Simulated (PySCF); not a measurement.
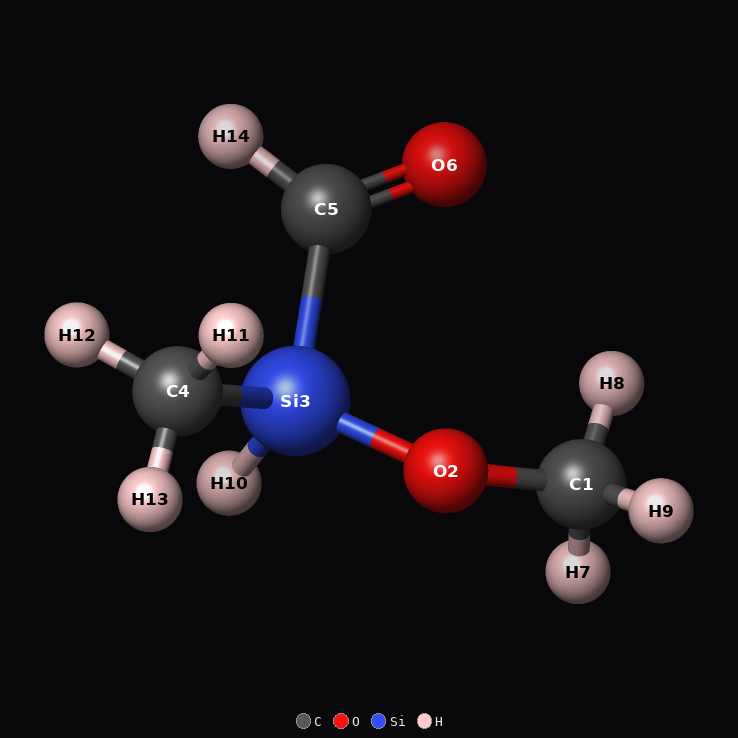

The computed structure is the end point of a GFN2-xTB optimisation. No frequency run is at hand to confirm it as a minimum. Method: B3LYP/pcJ-1 indirect spin-spin coupling, non-relativistic, gas phase (PySCF 2.14.0). Isotopes: 13C, 1H, 17O, 29Si.

Give the spin–spin coupling constants of these pairs, with the number of bonds between them: O2/Si3, Si3/C5, Si3/C4, Si3/H10, Si3/H12, Si3/O6, Si3/H11, Si3/H8, Si3/H9.

| pair | bonds apart | J (Hz) |
| --- | --- | --- |
| O2, Si3 | 1 | −28.5 |
| Si3, C5 | 1 | −65.0 |
| Si3, C4 | 1 | −63.6 |
| Si3, H10 | 1 | −220.5 |
| Si3, H12 | 2 | 1.3 |
| Si3, O6 | 2 | 3.6 |
| Si3, H11 | 2 | 7.3 |
| Si3, H8 | 3 | −1.9 |
| Si3, H9 | 3 | −12.4 |

The geometry is semi-empirical. Around Si such bond lengths and angles can be off by a tenth of an ångström or more and by several degrees, and values that hang on the shape move with them.

The B3LYP/pcJ-1 indirect spin-spin coupling run behind this (14 atoms in its input) took 82 s (wall time) on one thread of Arm Neoverse N1, with a peak memory of 0.92 GiB. The host was shared, so the time is rough.
